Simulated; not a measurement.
CH₆BFO: several calculations on one system

Part 1: Relaxation

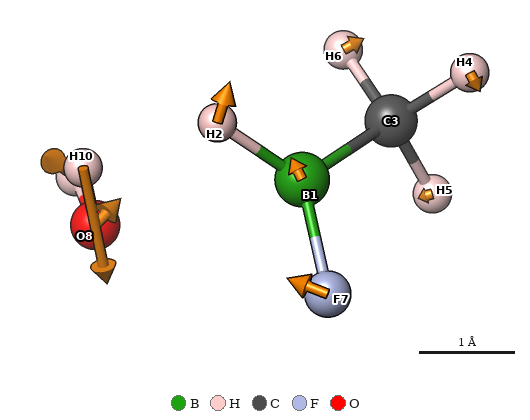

This is a relaxation of CH₆BFO. The starting structure is drawn; orange arrows show the displacements, at their true length. The two geometries are superimposed by the best rigid fit.

The picture is a ball-and-stick view, seen from a free direction.

The run was meant to prepare an end point of a later path (reaction) calculation, from a guessed geometry; whether the relaxed structure still is that end point isn't judged here.

Level of theory: RHF/cc-pVDZ.

The input:
```yaml
crystal:
  periodic: [false, false, false]
  atoms:
    - { symbol: B, position_ang: [0.032227, -0.266458, -0.077784] }
    - { symbol: H, position_ang: [-0.072132, -0.488118, 1.093268] }
    - { symbol: C, position_ang: [1.405873, -0.158102, -0.822755] }
    - { symbol: H, position_ang: [1.703647, -1.168841, -1.129895] }
    - { symbol: H, position_ang: [1.331696, 0.45002, -1.726626] }
    - { symbol: H, position_ang: [2.202638, 0.232765, -0.187384] }
    - { symbol: F, position_ang: [-1.104971, -0.260592, -0.774089] }
    - { symbol: O, position_ang: [-0.101706, 2.029671, 1.154397] }
    - { symbol: H, position_ang: [0.688278, 2.496479, 1.389227] }
    - { symbol: H, position_ang: [-0.13095, 1.263676, 1.748841] }
basis:
  gaussian: { orbitals: cc-pVDZ }
hamiltonian:
  xc: hf
relax:
  f_tol: 0.03
  max_steps: 50
```

Launched with:
```bash
dft run input.yaml --threads 1 --pin off --max-ram 2048MiB --backend cpu --events-out ev --progress --plain --runs-dir out
```

Question: Which element moves most?

Answer: Hydrogen: up to 1.45 Å, against 0.48 Å for fluorine.

Question: What happened in the run?

Answer: The largest move after the best rigid fit is that of H10, 1.45 Å. Largest moves by element: H 1.45 Å, F 0.48 Å, O 0.43 Å, B 0.27 Å, C 0.03 Å. Some distances before and after: O8–H10 0.970 → 0.948 Å, B1–F7 1.333 → 1.350 Å, B1–H2 1.196 → 1.202 Å. Over 25 accepted moves (30 points after the start) the energy falls by 5.27 kcal/mol. The largest force component goes from 1.3 to 0.015 eV/Å. The line search rejected the trial steps at points 3, 15, 19, 23, 25 of the run, counted from 0. The forces were under the threshold at step 26 (counted from 0), but the run went on from there.

Limits of the set-up: Hartree-Fock leaves out electron correlation.

Part 2: Relaxation

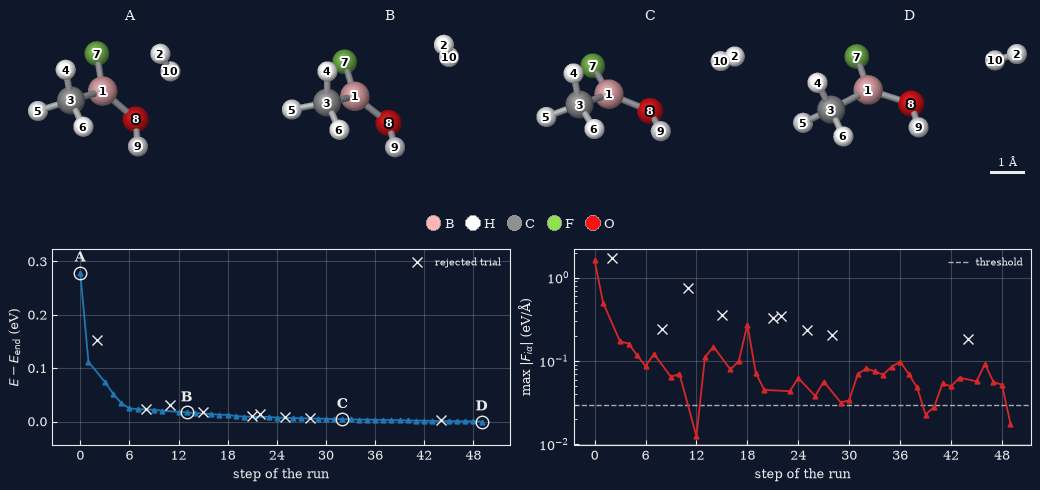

Frames of a relaxation of CH6BFO, marked on the history of the run. A ball-and-stick model, seen at a tilt.

The run was meant to prepare an end point of a later path (reaction) calculation, from a guessed geometry; whether the relaxed structure still is that end point isn't judged here.

These are results of RHF/cc-pVDZ, not measurements.

Input file:
```yaml
crystal:
  periodic: [false, false, false]
  atoms:
    - { symbol: B, position_ang: [0.01646, 0.63469, -0.242498] }
    - { symbol: H, position_ang: [0.048326, -0.554589, 1.842561] }
    - { symbol: C, position_ang: [1.393142, 0.080604, -0.758212] }
    - { symbol: H, position_ang: [1.42733, -1.007646, -0.673139] }
    - { symbol: H, position_ang: [1.495234, 0.317443, -1.823247] }
    - { symbol: H, position_ang: [2.259531, 0.498504, -0.241273] }
    - { symbol: F, position_ang: [-1.106495, -0.004436, -0.570531] }
    - { symbol: O, position_ang: [-0.163325, 1.785618, 0.490206] }
    - { symbol: H, position_ang: [0.642754, 2.245375, 0.666409] }
    - { symbol: H, position_ang: [-0.058358, 0.134938, 1.976924] }
basis:
  gaussian: { orbitals: cc-pVDZ }
hamiltonian:
  xc: hf
relax:
  f_tol: 0.03
  max_steps: 50
```

Run as
```bash
dft run input.yaml --threads 1 --pin off --max-ram 2048MiB --backend cpu --events-out ev --progress --plain --runs-dir out
```

**Describe the path.**

Over 40 accepted moves (49 points after the start) the energy falls by 0.279 eV. The largest force component goes from 1.6 to 0.018 eV/Å. The line search rejected the trial steps at points 2, 8, 11, 15, 21, 22, 25, 28 and more of the run, counted from 0. The forces were under the threshold at step 12 (counted from 0), but the run went on from there. The largest move after the best rigid fit is that of H2, 2.31 Å. By element the largest moves are H 2.31 Å, O 0.72 Å, C 0.66 Å, F 0.60 Å, B 0.46 Å. Near-neighbour distances that change, for instance: H2–H10 0.711 → 0.749 Å, B1–O8 1.376 → 1.347 Å. From step 0 to 13: H2 moves most (0.90 Å), energy −0.262 eV. From step 13 to 32: H2 moves most (0.90 Å), energy −0.013 eV. From step 32 to 49: H2 moves most (0.85 Å), energy −0.004 eV.

```tsv
step	E − E(0), eV	largest force component, eV/Å	note
0	0.0000	1.6289	
1	-0.1672	0.5011	
2	-0.1265	1.7350	rejected
3	-0.2048	0.1719	
4	-0.2268	0.1621	
5	-0.2447	0.1177	
6	-0.2545	0.0870	
7	-0.2562	0.1215	
8	-0.2560	0.2416	rejected
9	-0.2571	0.0646	
10	-0.2589	0.0704	
12	-0.2611	0.0125	
14	-0.2633	0.1492	
16	-0.2652	0.0793	
18	-0.2667	0.2738	
20	-0.2701	0.0451	
22	-0.2650	0.3479	rejected
24	-0.2719	0.0626	
26	-0.2727	0.0381	
28	-0.2729	0.2036	rejected
31	-0.2746	0.0692	
33	-0.2752	0.0754	
35	-0.2758	0.0856	
37	-0.2764	0.0703	
39	-0.2769	0.0228	
41	-0.2775	0.0540	
43	-0.2781	0.0633	
45	-0.2784	0.0571	
47	-0.2788	0.0559	
49	-0.2792	0.0178
```

Limits of the set-up: the start holds two separate molecules, 2.2 Å apart at their closest, whose relative position is a soft coordinate and is computed without a dispersion correction; Hartree-Fock leaves out electron correlation.

Part 3: Path

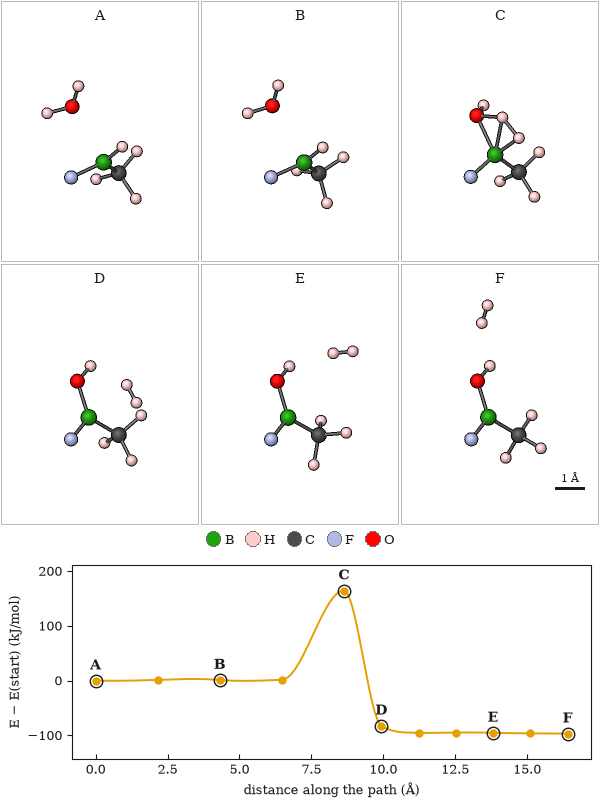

A nudged-elastic-band calculation for CH6BFO, made up at the start of CH$_{4}$BF and H2O. Images are numbered from 0 (start) to 10 (end). Frames A to F are images 0, 2, 4, 5, 8, 10. Style: ball-and-stick. Shown from a free direction.

The calculation used RHF/cc-pVDZ. Settings: 9 movable images; climbing image; force threshold 0.05 eV/Å; iteration limit 60; starting path through a guess of the saddle point.

Q: Read off the barrier and say what moves.

A: The highest point, image 4, lies 164.4 kJ/mol above the start and 261.3 kJ/mol above the end; the end is at −96.9 kJ/mol relative to the start. Breaking: B–H (1.20 → 4.61 Å), H–O (0.95 → 2.84 Å). Forming: B–O (2.35 → 1.35 Å), H–H (3.16 → 0.75 Å). The band converged in 43 iterations. The largest component of the band force went from 77 to 0.033 eV/Å. The climbing image converged on the top of the path. Its vibrational analysis gives one imaginary mode (1895i cm⁻¹), as a transition state must have.

Limits of the set-up: the start holds two separate molecules, 2.3 Å apart at their closest, whose relative position is a soft coordinate and is computed without a dispersion correction; Hartree-Fock leaves out electron correlation.

The run took 8.7 min on 1 thread of Arm Neoverse V1, with other jobs on the host, peak memory 0.15 GiB.
